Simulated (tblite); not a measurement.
**Run report: C3H5CuF (charge +1), geometry relaxation**

- system: C3H5CuF, charge +1
- method: GFN2-xTB geometry optimisation, gas phase (tblite 0.8.0)

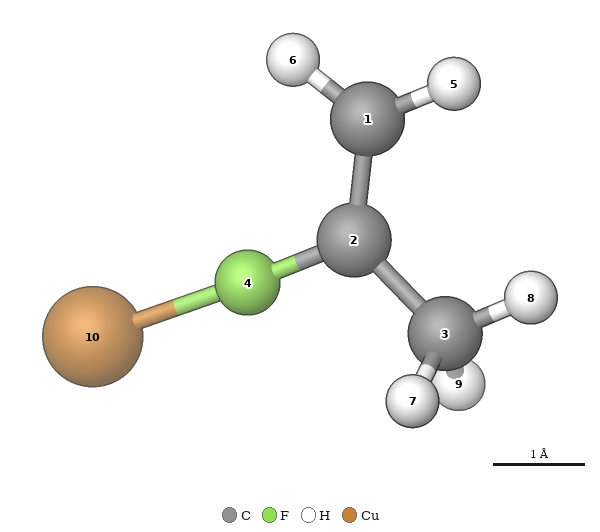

**Figure 1.** The structure as given in the input (ball-and-stick view, seen at a tilt; atoms are numbered from 1 in the order of the input). Sticks mark near contacts. Bond lengths as drawn: Cu–F 1.96 Å, C–C 1.37 to 1.46 Å, C–F 1.35 Å and C–H 1.07 to 1.12 Å.

### Input file
```
{"job": {"kind": "relax", "xc": "GFN2-xTB", "basis": "xTB"}, "charge": 1, "multiplicity": 1}
C      1.286800    -0.147400     0.606900
C      0.283300     0.378300    -0.155700
C     -1.060300    -0.167200    -0.339600
F      0.500900     1.520000    -0.833200
H      1.110600    -1.071400     1.175300
H      2.225500     0.359500     0.669200
H     -1.825700     0.577400    -0.008600
H     -1.214500    -1.094100     0.201500
H     -1.250200    -0.334100    -1.417600
Cu     0.920700     3.129000    -1.861500
```

The first line tells a small driver script what to run in tblite; the rest is the geometry in Å.

Machine: 1 CPU thread, shared host.

Run as:
```bash
OMP_NUM_THREADS=1 python <driver script> task.json out
```

### Log
```
step      E/eV     max force
  0    -465.48481    4.900
  1    -465.65728    3.413
  2    -465.73814    0.557
  3    -465.74255    0.165
  4    -465.74550    0.164
  5    -465.74756    0.200
  6    -465.74946    0.155
  7    -465.75032    0.072
  8    -465.75078    0.068
  9    -465.75108    0.083
 10    -465.75131    0.064
 11    -465.75143    0.032
 12    -465.75152    0.031
 13    -465.75163    0.041
 14    -465.75179    0.057
 15    -465.75194    0.048
 16    -465.75205    0.029
 17    -465.75211    0.023
 18    -465.75217    0.023
 19    -465.75221    0.020
 20    -465.75223    0.010
```

### Trajectory as extended XYZ (Å, eV, eV/Å), 21 frames, from step=0 to step=20
```
10
Properties=species:S:1:pos:R:3:forces:R:3 step=0 energy=-465.48481
C     1.2868   -0.1474    0.6069   -2.1410   0.5410  -1.1230
C     0.2833    0.3783   -0.1557    1.8360  -3.3680   3.0490
C    -1.0603   -0.1672   -0.3396   -1.2690   0.4470  -0.5640
F     0.5009    1.5200   -0.8332    0.4610   2.0990  -1.2270
H     1.1106   -1.0714    1.1753    0.2330   0.7760  -0.4820
H     2.2255    0.3595    0.6692    0.2220  -0.0820   0.1070
H    -1.8257    0.5774   -0.0086    0.4910  -0.5430  -0.1490
H    -1.2145   -1.0941    0.2015    0.0960   0.0920  -0.0320
H    -1.2502   -0.3341   -1.4176    0.0430  -0.0430   0.4690
Cu    0.9207    3.1290   -1.8615    0.0290   0.0810  -0.0480
10
Properties=species:S:1:pos:R:3:forces:R:3 step=1 energy=-465.65728
C     1.2562   -0.1397    0.5909    2.6360  -1.0460   1.8990
C     0.3095    0.3302   -0.1122   -2.9190   0.3420  -1.3800
C    -1.0784   -0.1609   -0.3477    0.1780  -0.0050   0.0930
F     0.5075    1.5500   -0.8507    0.2430   0.3700  -0.1510
H     1.1139   -1.0604    1.1684    0.1650   0.5690  -0.3630
H     2.2287    0.3583    0.6708   -0.4670  -0.3710   0.0060
H    -1.8187    0.5696   -0.0108    0.1570  -0.0960   0.0160
H    -1.2131   -1.0928    0.2010   -0.0760   0.1520  -0.1310
H    -1.2496   -0.3347   -1.4109    0.0490  -0.0360   0.0840
Cu    0.9212    3.1302   -1.8622    0.0340   0.1200  -0.0750
10
Properties=species:S:1:pos:R:3:forces:R:3 step=2 energy=-465.73814
C     1.2766   -0.1486    0.6067   -0.3210   0.3530  -0.2880
C     0.2854    0.3244   -0.1176    0.2030  -0.2690   0.3080
C    -1.0801   -0.1597   -0.3483   -0.0910  -0.2060   0.0370
F     0.5112    1.5594   -0.8555    0.1250   0.0260   0.0360
H     1.1162   -1.0526    1.1635    0.1450   0.0030   0.0270
H     2.2247    0.3544    0.6711    0.0200  -0.1140   0.0490
H    -1.8158    0.5672   -0.0110   -0.0150   0.0190   0.0530
H    -1.2136   -1.0911    0.1997   -0.0920   0.0970  -0.0980
H    -1.2490   -0.3352   -1.4088   -0.0170  -0.0530  -0.0320
Cu    0.9216    3.1316   -1.8631    0.0420   0.1450  -0.0910
10
Properties=species:S:1:pos:R:3:forces:R:3 step=3 energy=-465.74255
C     1.2751   -0.1451    0.6049   -0.1280   0.0940  -0.0450
C     0.2851    0.3212   -0.1150   -0.0150  -0.1010   0.0950
C    -1.0811   -0.1624   -0.3477   -0.0660  -0.0370  -0.0250
F     0.5131    1.5602   -0.8553    0.0940   0.0020   0.0400
H     1.1182   -1.0519    1.1635    0.1470   0.0670  -0.0120
H     2.2245    0.3525    0.6718    0.0470  -0.0710   0.0360
H    -1.8158    0.5673   -0.0103    0.0060  -0.0090   0.0390
H    -1.2149   -1.0897    0.1982   -0.1110  -0.0250  -0.0300
H    -1.2492   -0.3359   -1.4091   -0.0130  -0.0520  -0.0160
Cu    0.9222    3.1336   -1.8644    0.0380   0.1310  -0.0820
10
Properties=species:S:1:pos:R:3:forces:R:3 step=4 energy=-465.74550
C     1.2730   -0.1422    0.6043    0.0690  -0.0400   0.1030
C     0.2828    0.3172   -0.1122   -0.1270   0.0670  -0.0790
C    -1.0833   -0.1642   -0.3481   -0.0360   0.0280  -0.0310
F     0.5164    1.5612   -0.8545    0.0550  -0.0240   0.0430
H     1.1228   -1.0495    1.1628    0.1220   0.0350   0.0070
H     2.2252    0.3498    0.6729    0.0280  -0.0360   0.0160
H    -1.8155    0.5670   -0.0091   -0.0070  -0.0080   0.0280
H    -1.2181   -1.0896    0.1969   -0.1180  -0.0820   0.0020
H    -1.2495   -0.3375   -1.4095   -0.0170  -0.0450  -0.0240
Cu    0.9234    3.1377   -1.8669    0.0310   0.1040  -0.0640
10
Properties=species:S:1:pos:R:3:forces:R:3 step=5 energy=-465.74756
C     1.2718   -0.1398    0.6048    0.1100  -0.0980   0.1340
C     0.2799    0.3150   -0.1107   -0.0930   0.1290  -0.1220
C    -1.0857   -0.1655   -0.3489   -0.0170   0.0410  -0.0210
F     0.5199    1.5615   -0.8532    0.0210  -0.0240   0.0290
H     1.1284   -1.0474    1.1627    0.0910   0.0010   0.0270
H     2.2263    0.3471    0.6741    0.0210   0.0040  -0.0020
H    -1.8155    0.5667   -0.0076   -0.0230  -0.0060   0.0130
H    -1.2227   -1.0908    0.1957   -0.1080  -0.0850   0.0070
H    -1.2501   -0.3395   -1.4103   -0.0230  -0.0340  -0.0220
Cu    0.9248    3.1427   -1.8700    0.0230   0.0720  -0.0440
10
Properties=species:S:1:pos:R:3:forces:R:3 step=6 energy=-465.74946
C     1.2708   -0.1380    0.6064    0.0910  -0.0900   0.0880
C     0.2773    0.3144   -0.1102   -0.0050   0.1040  -0.0840
C    -1.0887   -0.1668   -0.3498    0.0090   0.0320  -0.0020
F     0.5240    1.5615   -0.8512   -0.0110  -0.0050   0.0030
H     1.1362   -1.0457    1.1635    0.0460  -0.0420   0.0500
H     2.2279    0.3443    0.6753    0.0000   0.0380  -0.0200
H    -1.8162    0.5664   -0.0058   -0.0340  -0.0080  -0.0080
H    -1.2298   -1.0934    0.1944   -0.0790  -0.0460  -0.0060
H    -1.2513   -0.3423   -1.4117   -0.0290  -0.0140  -0.0050
Cu    0.9269    3.1494   -1.8742    0.0120   0.0300  -0.0170
10
Properties=species:S:1:pos:R:3:forces:R:3 step=7 energy=-465.75032
C     1.2709   -0.1379    0.6077    0.0400  -0.0510   0.0270
C     0.2769    0.3156   -0.1107    0.0440   0.0280  -0.0170
C    -1.0900   -0.1672   -0.3502    0.0220   0.0150   0.0090
F     0.5259    1.5612   -0.8501   -0.0180   0.0140  -0.0120
H     1.1409   -1.0459    1.1650    0.0230  -0.0470   0.0490
H     2.2288    0.3437    0.6755   -0.0100   0.0460  -0.0240
H    -1.8172    0.5662   -0.0050   -0.0300  -0.0120  -0.0210
H    -1.2346   -1.0952    0.1935   -0.0500  -0.0020  -0.0220
H    -1.2524   -0.3440   -1.4125   -0.0260   0.0000   0.0130
Cu    0.9281    3.1534   -1.8766    0.0070   0.0090  -0.0030
10
Properties=species:S:1:pos:R:3:forces:R:3 step=8 energy=-465.75078
C     1.2716   -0.1387    0.6087    0.0020  -0.0140  -0.0160
C     0.2778    0.3167   -0.1111    0.0480  -0.0360   0.0310
C    -1.0902   -0.1671   -0.3502    0.0210   0.0030   0.0110
F     0.5264    1.5613   -0.8497   -0.0120   0.0200  -0.0150
H     1.1435   -1.0470    1.1667    0.0140  -0.0330   0.0360
H     2.2290    0.3443    0.6752   -0.0130   0.0400  -0.0200
H    -1.8183    0.5658   -0.0051   -0.0180  -0.0130  -0.0250
H    -1.2379   -1.0961    0.1926   -0.0270   0.0250  -0.0280
H    -1.2535   -0.3448   -1.4126   -0.0190   0.0090   0.0220
Cu    0.9288    3.1554   -1.8778    0.0040  -0.0010   0.0030
10
Properties=species:S:1:pos:R:3:forces:R:3 step=9 energy=-465.75108
C     1.2724   -0.1398    0.6093   -0.0150   0.0060  -0.0330
C     0.2790    0.3169   -0.1111    0.0280  -0.0630   0.0470
C    -1.0898   -0.1668   -0.3500    0.0110  -0.0030   0.0070
F     0.5263    1.5617   -0.8498   -0.0040   0.0110  -0.0080
H     1.1454   -1.0482    1.1684    0.0130  -0.0120   0.0200
H     2.2289    0.3456    0.6745   -0.0110   0.0300  -0.0140
H    -1.8193    0.5653   -0.0057   -0.0050  -0.0080  -0.0220
H    -1.2405   -1.0963    0.1916   -0.0110   0.0310  -0.0230
H    -1.2545   -0.3450   -1.4122   -0.0090   0.0140   0.0200
Cu    0.9293    3.1565   -1.8784    0.0030  -0.0050   0.0060
10
Properties=species:S:1:pos:R:3:forces:R:3 step=10 energy=-465.75131
C     1.2732   -0.1410    0.6097   -0.0140   0.0110  -0.0280
C     0.2799    0.3159   -0.1105    0.0000  -0.0540   0.0340
C    -1.0893   -0.1665   -0.3498   -0.0030  -0.0050   0.0010
F     0.5263    1.5623   -0.8500    0.0010  -0.0070   0.0060
H     1.1472   -1.0493    1.1701    0.0150   0.0060   0.0050
H     2.2285    0.3472    0.6737   -0.0070   0.0200  -0.0100
H    -1.8202    0.5648   -0.0065    0.0050   0.0030  -0.0150
H    -1.2427   -1.0959    0.1904   -0.0010   0.0200  -0.0100
H    -1.2555   -0.3449   -1.4115    0.0010   0.0160   0.0080
Cu    0.9297    3.1574   -1.8788    0.0020  -0.0090   0.0080
10
Properties=species:S:1:pos:R:3:forces:R:3 step=11 energy=-465.75143
C     1.2737   -0.1416    0.6096   -0.0020   0.0040  -0.0120
C     0.2801    0.3146   -0.1098   -0.0160  -0.0260   0.0110
C    -1.0892   -0.1664   -0.3497   -0.0110  -0.0040  -0.0030
F     0.5263    1.5625   -0.8501    0.0020  -0.0210   0.0140
H     1.1485   -1.0497    1.1711    0.0180   0.0130  -0.0010
H     2.2282    0.3484    0.6731   -0.0050   0.0150  -0.0080
H    -1.8205    0.5645   -0.0073    0.0070   0.0120  -0.0090
H    -1.2440   -1.0954    0.1896    0.0010   0.0030   0.0020
H    -1.2560   -0.3446   -1.4110    0.0060   0.0150  -0.0050
Cu    0.9300    3.1577   -1.8789    0.0010  -0.0120   0.0100
10
Properties=species:S:1:pos:R:3:forces:R:3 step=12 energy=-465.75152
C     1.2741   -0.1419    0.6094    0.0080  -0.0040   0.0030
C     0.2798    0.3132   -0.1091   -0.0210   0.0010  -0.0080
C    -1.0893   -0.1664   -0.3497   -0.0150  -0.0020  -0.0050
F     0.5264    1.5622   -0.8498    0.0010  -0.0260   0.0160
H     1.1497   -1.0497    1.1717    0.0190   0.0120  -0.0020
H     2.2279    0.3494    0.6725   -0.0040   0.0120  -0.0090
H    -1.8206    0.5646   -0.0079    0.0050   0.0180  -0.0040
H    -1.2449   -1.0951    0.1892   -0.0020  -0.0100   0.0100
H    -1.2562   -0.3442   -1.4109    0.0080   0.0120  -0.0150
Cu    0.9303    3.1577   -1.8787    0.0000  -0.0150   0.0120
10
Properties=species:S:1:pos:R:3:forces:R:3 step=13 energy=-465.75163
C     1.2745   -0.1423    0.6091    0.0150  -0.0090   0.0180
C     0.2793    0.3114   -0.1083   -0.0180   0.0280  -0.0240
C    -1.0898   -0.1665   -0.3498   -0.0150   0.0000  -0.0060
F     0.5265    1.5613   -0.8491   -0.0020  -0.0240   0.0140
H     1.1518   -1.0495    1.1725    0.0200   0.0080  -0.0010
H     2.2274    0.3510    0.6716   -0.0040   0.0100  -0.0100
H    -1.8207    0.5651   -0.0088    0.0030   0.0210   0.0020
H    -1.2461   -1.0948    0.1887   -0.0070  -0.0210   0.0140
H    -1.2563   -0.3433   -1.4110    0.0080   0.0070  -0.0220
Cu    0.9305    3.1574   -1.8783   -0.0010  -0.0190   0.0150
10
Properties=species:S:1:pos:R:3:forces:R:3 step=14 energy=-465.75179
C     1.2752   -0.1428    0.6087    0.0160  -0.0090   0.0290
C     0.2785    0.3093   -0.1074   -0.0090   0.0460  -0.0320
C    -1.0908   -0.1667   -0.3500   -0.0100   0.0020  -0.0050
F     0.5266    1.5595   -0.8479   -0.0040  -0.0130   0.0040
H     1.1552   -1.0491    1.1738    0.0190   0.0000   0.0010
H     2.2266    0.3536    0.6700   -0.0040   0.0040  -0.0110
H    -1.8207    0.5662   -0.0101    0.0020   0.0200   0.0080
H    -1.2481   -1.0948    0.1883   -0.0130  -0.0250   0.0140
H    -1.2563   -0.3419   -1.4115    0.0070   0.0000  -0.0240
Cu    0.9310    3.1565   -1.8774   -0.0020  -0.0240   0.0180
10
Properties=species:S:1:pos:R:3:forces:R:3 step=15 energy=-465.75194
C     1.2759   -0.1434    0.6085    0.0060  -0.0010   0.0270
C     0.2777    0.3075   -0.1067    0.0010   0.0410  -0.0240
C    -1.0920   -0.1669   -0.3503   -0.0020   0.0020  -0.0040
F     0.5266    1.5573   -0.8464   -0.0050   0.0040  -0.0080
H     1.1593   -1.0488    1.1753    0.0150  -0.0060   0.0010
H     2.2256    0.3567    0.6681   -0.0040  -0.0020  -0.0100
H    -1.8208    0.5678   -0.0114    0.0030   0.0120   0.0110
H    -1.2504   -1.0951    0.1881   -0.0170  -0.0170   0.0050
H    -1.2562   -0.3403   -1.4125    0.0060  -0.0080  -0.0170
Cu    0.9314    3.1550   -1.8759   -0.0020  -0.0260   0.0190
10
Properties=species:S:1:pos:R:3:forces:R:3 step=16 energy=-465.75205
C     1.2762   -0.1436    0.6087   -0.0070   0.0100   0.0160
C     0.2774    0.3069   -0.1065    0.0060   0.0180  -0.0070
C    -1.0928   -0.1670   -0.3506    0.0040   0.0020  -0.0020
F     0.5264    1.5558   -0.8456   -0.0050   0.0160  -0.0150
H     1.1622   -1.0487    1.1763    0.0110  -0.0060  -0.0010
H     2.2249    0.3587    0.6665   -0.0020  -0.0060  -0.0080
H    -1.8207    0.5692   -0.0122    0.0060   0.0020   0.0100
H    -1.2521   -1.0955    0.1880   -0.0160  -0.0020  -0.0050
H    -1.2559   -0.3393   -1.4135    0.0040  -0.0110  -0.0040
Cu    0.9316    3.1533   -1.8745   -0.0010  -0.0230   0.0170
10
Properties=species:S:1:pos:R:3:forces:R:3 step=17 energy=-465.75211
C     1.2762   -0.1435    0.6090   -0.0140   0.0160   0.0030
C     0.2773    0.3070   -0.1066    0.0060  -0.0030   0.0070
C    -1.0931   -0.1671   -0.3508    0.0070   0.0010  -0.0010
F     0.5262    1.5553   -0.8454   -0.0050   0.0170  -0.0150
H     1.1640   -1.0488    1.1768    0.0070  -0.0030  -0.0030
H     2.2245    0.3597    0.6655    0.0010  -0.0060  -0.0050
H    -1.8205    0.5700   -0.0123    0.0070  -0.0050   0.0060
H    -1.2533   -1.0957    0.1879   -0.0120   0.0090  -0.0120
H    -1.2557   -0.3390   -1.4141    0.0030  -0.0110   0.0050
Cu    0.9316    3.1519   -1.8734    0.0000  -0.0170   0.0130
10
Properties=species:S:1:pos:R:3:forces:R:3 step=18 energy=-465.75217
C     1.2760   -0.1431    0.6095   -0.0140   0.0170  -0.0050
C     0.2773    0.3072   -0.1067    0.0030  -0.0160   0.0140
C    -1.0932   -0.1671   -0.3510    0.0060   0.0010   0.0000
F     0.5259    1.5553   -0.8456   -0.0050   0.0110  -0.0100
H     1.1654   -1.0489    1.1770    0.0020   0.0010  -0.0040
H     2.2242    0.3603    0.6647    0.0040  -0.0040  -0.0010
H    -1.8202    0.5705   -0.0123    0.0070  -0.0070   0.0030
H    -1.2544   -1.0958    0.1876   -0.0080   0.0150  -0.0140
H    -1.2554   -0.3390   -1.4144    0.0020  -0.0080   0.0100
Cu    0.9317    3.1505   -1.8722    0.0020  -0.0080   0.0080
10
Properties=species:S:1:pos:R:3:forces:R:3 step=19 energy=-465.75221
C     1.2758   -0.1427    0.6099   -0.0060   0.0110  -0.0080
C     0.2772    0.3070   -0.1065    0.0000  -0.0160   0.0120
C    -1.0933   -0.1670   -0.3511    0.0030   0.0010   0.0000
F     0.5256    1.5555   -0.8459   -0.0070   0.0000  -0.0020
H     1.1666   -1.0489    1.1771   -0.0010   0.0050  -0.0050
H     2.2240    0.3607    0.6640    0.0050  -0.0010   0.0010
H    -1.8198    0.5707   -0.0122    0.0040  -0.0060   0.0000
H    -1.2555   -1.0956    0.1872   -0.0040   0.0120  -0.0100
H    -1.2552   -0.3391   -1.4146    0.0010  -0.0060   0.0090
Cu    0.9318    3.1492   -1.8712    0.0040  -0.0010   0.0030
10
Properties=species:S:1:pos:R:3:forces:R:3 step=20 energy=-465.75223
C     1.2757   -0.1423    0.6101    0.0030   0.0040  -0.0040
C     0.2770    0.3067   -0.1063   -0.0010  -0.0060   0.0050
C    -1.0933   -0.1669   -0.3512    0.0000   0.0010   0.0000
F     0.5254    1.5556   -0.8461   -0.0080  -0.0060   0.0020
H     1.1674   -1.0488    1.1771   -0.0030   0.0050  -0.0040
H     2.2240    0.3609    0.6637    0.0050   0.0010   0.0020
H    -1.8196    0.5708   -0.0122    0.0010  -0.0020   0.0000
H    -1.2563   -1.0954    0.1867   -0.0030   0.0050  -0.0050
H    -1.2551   -0.3393   -1.4145    0.0000  -0.0040   0.0040
Cu    0.9319    3.1486   -1.8706    0.0050   0.0020   0.0010
```

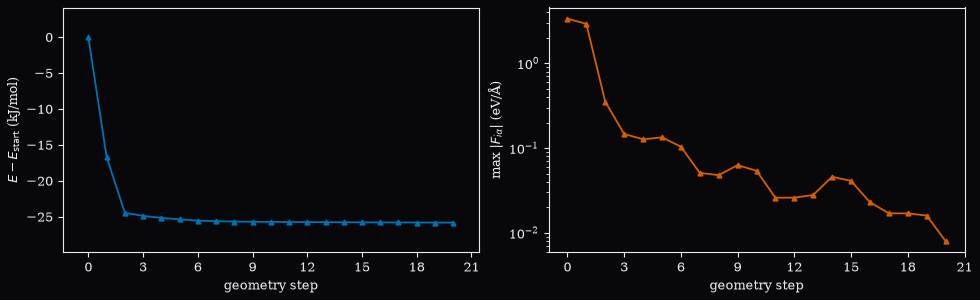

**Figure 2.** Progress of the relaxation, step by step (steps are counted from 0).

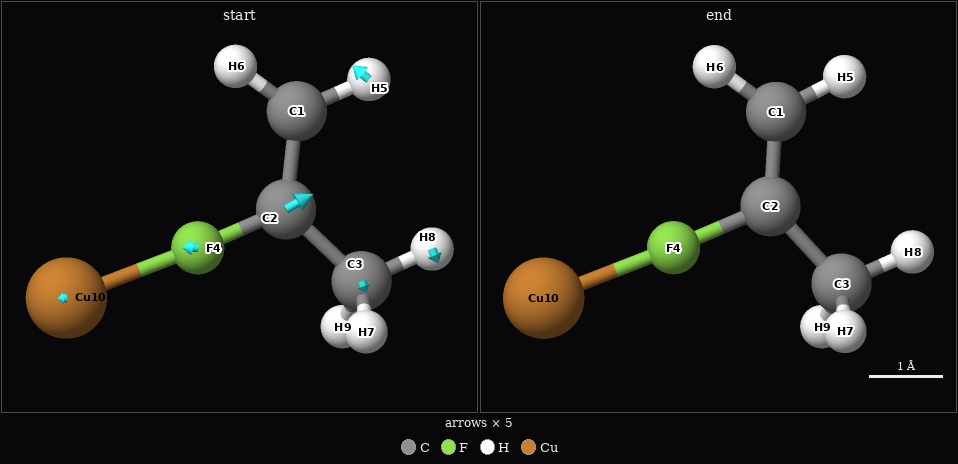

**Figure 3.** Before (left) and after (right) the relaxation, at one scale (ball-and-stick view, seen at a tilt). The teal arrows give the displacements, magnified 5 times. The atom that moves furthest after the best rigid fit is C2 (0.087 Å). By element the largest moves are C 0.087 Å, H 0.061 Å, F 0.045 Å, Cu 0.024 Å. Distances before and after: C2–F4 1.345 → 1.473 Å, C1–C2 1.366 → 1.309 Å, C3–H7 1.118 → 1.089 Å, C1–H5 1.099 → 1.075 Å. Among the angles that change: C1–C2–C3 127.0° → 133.8°, C3–C2–F4 113.7° → 110.3°, H5–C1–H6 120.6° → 117.2°. Over 20 geometry steps the energy falls by 25.8 kJ/mol. Largest force component: 3.4 eV/Å at the start, 0.008 eV/Å at the end. (Atoms are counted from 1 in the order of the input.)

### Key numbers

```csv
quantity,value
outcome,converged
total energy,−465.7522 eV
peak memory,0.3 GiB
```

Timing: a run of the GFN2-xTB geometry optimisation behind this (10 atoms in its input) took 0.09 s of wall time on one thread of Arm Neoverse V1. The machine was shared with other jobs.
